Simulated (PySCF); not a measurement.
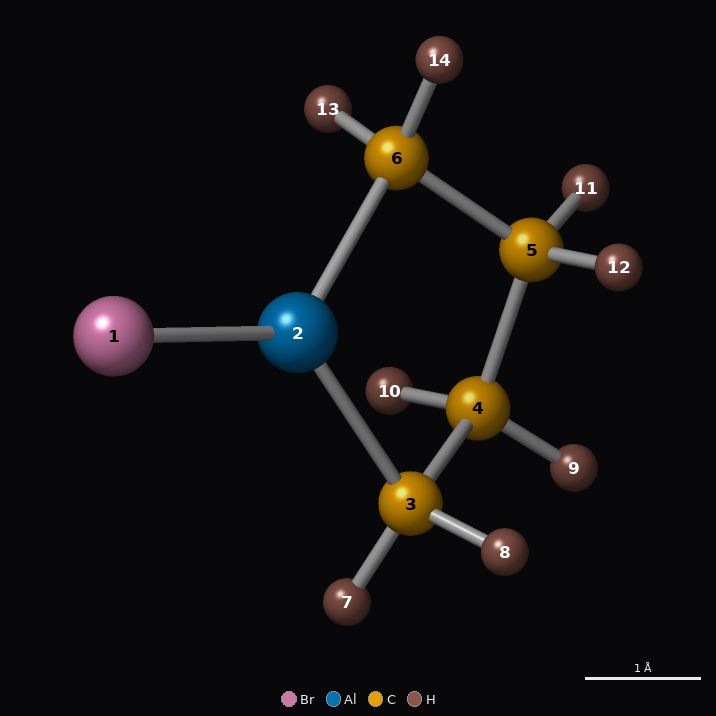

The view is orthographic, and the bar gives the scale. The computed structure is the end point of a GFN2-xTB optimisation. No frequency run is at hand to confirm it as a minimum.

Reconstruct the coordinates (Å) as seen: x to the right, y up, z towards the viewer, origin at the mean of the atomic positions.

```xyz
14
C4H8AlBr
Br  -2.75  -0.05   2.74
Al  -1.15  -0.02   1.14
C   -0.17  -1.51   0.26
C    0.42  -0.68  -0.90
C    0.89   0.70  -0.40
C   -0.29   1.50   0.19
H   -0.72  -2.37  -0.13
H    0.66  -1.93   0.86
H    1.26  -1.20  -1.37
H   -0.35  -0.53  -1.66
H    1.36   1.24  -1.23
H    1.65   0.55   0.37
H   -0.89   1.93  -0.63
H    0.09   2.36   0.76
```

Timing: the calculation behind this (14 atoms in its input) took 26 s on one thread (processor not recorded).
